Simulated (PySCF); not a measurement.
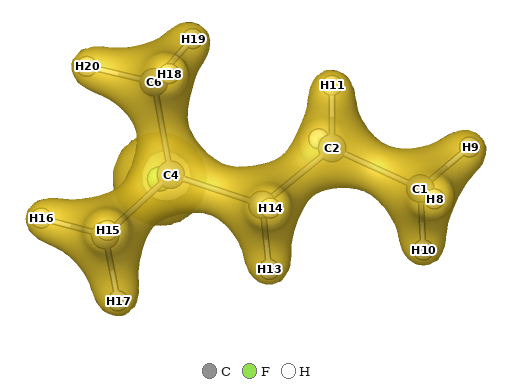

The picture shows: C₆H₁₃F. Isosurface of the total electron density at 1 e/Å³ (yellow), seen at a tilt.

Geometry: GFN2-xTB.

All numbers below come from PySCF, PBE0/pcSseg-1, SCF density, gas phase, non-relativistic.

```xyz
20

C     2.7905    0.3287   -0.1322
C     1.3661    0.1994   -0.6576
C     0.3841   -0.0917    0.4769
C    -1.0350   -0.4305    0.0069
C    -1.9458   -0.7259    1.1961
C    -1.6444    0.6368   -0.8957
F    -0.9531   -1.6079   -0.7461
H     2.8542    1.1260    0.6057
H     3.4764    0.5576   -0.9443
H     3.1124   -0.5985    0.3367
H     1.0877    1.1269   -1.1607
H     1.3187   -0.6118   -1.3866
H     0.7558   -0.9456    1.0487
H     0.3295    0.7655    1.1503
H    -2.1091    0.1797    1.7733
H    -2.9043   -1.0982    0.8421
H    -1.4985   -1.4815    1.8375
H    -1.6230    1.6018   -0.3976
H    -1.0918    0.7008   -1.8288
H    -2.6754    0.3792   -1.1276
```

Which contacts does the surface bridge?

At this value the surface is in one piece. It bridges the sampled C–F (1.40 Å), C–C (1.52 Å) and C–H (1.09 Å) contacts, where the density stays above the isovalue. On the grid the lowest density along these lines, outside the cores, is 1.6 e/Å³ (C–F, 1.40 Å), 1.6 e/Å³ (C–C, 1.52 Å) and 1.9 e/Å³ (C–H, 1.09 Å).

The PBE0/pcSseg-1 NMR shielding run behind this (20 atoms in its input) needed 36 s of wall time on one thread of Intel Xeon Platinum 8488C, with a peak memory of 0.84 GiB. The host was shared with other jobs.
